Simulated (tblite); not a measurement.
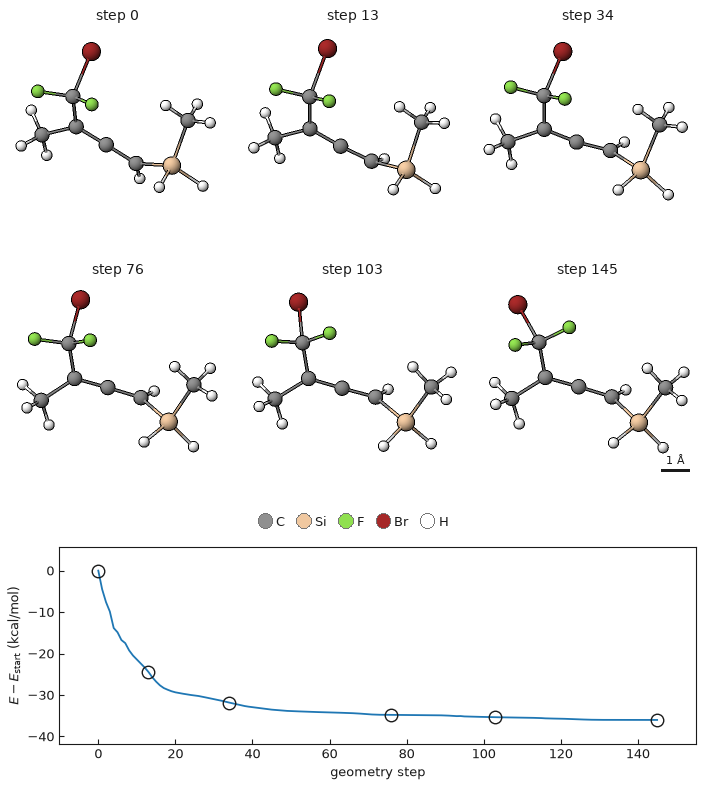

Frames of a relaxation of C$_{6}$H$_{9}$BrF$_{2}$Si, marked on the history of the run. The picture is a ball-and-stick view, seen at a tilt.

Method: GFN2-xTB geometry optimisation, gas phase (tblite). 

Q: Describe the path.

A: The Br atom moves most after the best rigid fit: 1.82 Å. By element the largest moves are Br 1.82 Å, H 1.68 Å, F 1.56 Å, C 0.80 Å, Si 0.18 Å. Some distances before and after: C–Si 1.817 → 1.904 Å, Br–C 1.946 → 2.015 Å, C–Si 1.843 → 1.896 Å, C–C 1.516 → 1.487 Å. Among the angles between lasting bonds that change: C–Si–C 113.5° → 107.1°, H–Si–H 106.1° → 111.0°, F–C–Br 109.8° → 106.1°. Among other motions, groups turn about C–Si by about 40°, C–C by about 25°. The energy falls by 36.0 kcal/mol in 145 geometry steps. The run took 2.9 s on 1 thread of Arm Neoverse N1, with other jobs on the host. From step 0 to 13: an H atom moves most (0.81 Å), energy −24.4 kcal/mol. From step 13 to 34: an H atom moves most (0.64 Å), energy −7.42 kcal/mol. From step 34 to 76: H atoms move most (0.60 Å), energy −2.96 kcal/mol. From step 76 to 103: the Br atom moves most (0.69 Å), energy −0.57 kcal/mol. From step 103 to 145: the Br atom moves most (0.60 Å), energy −0.66 kcal/mol.
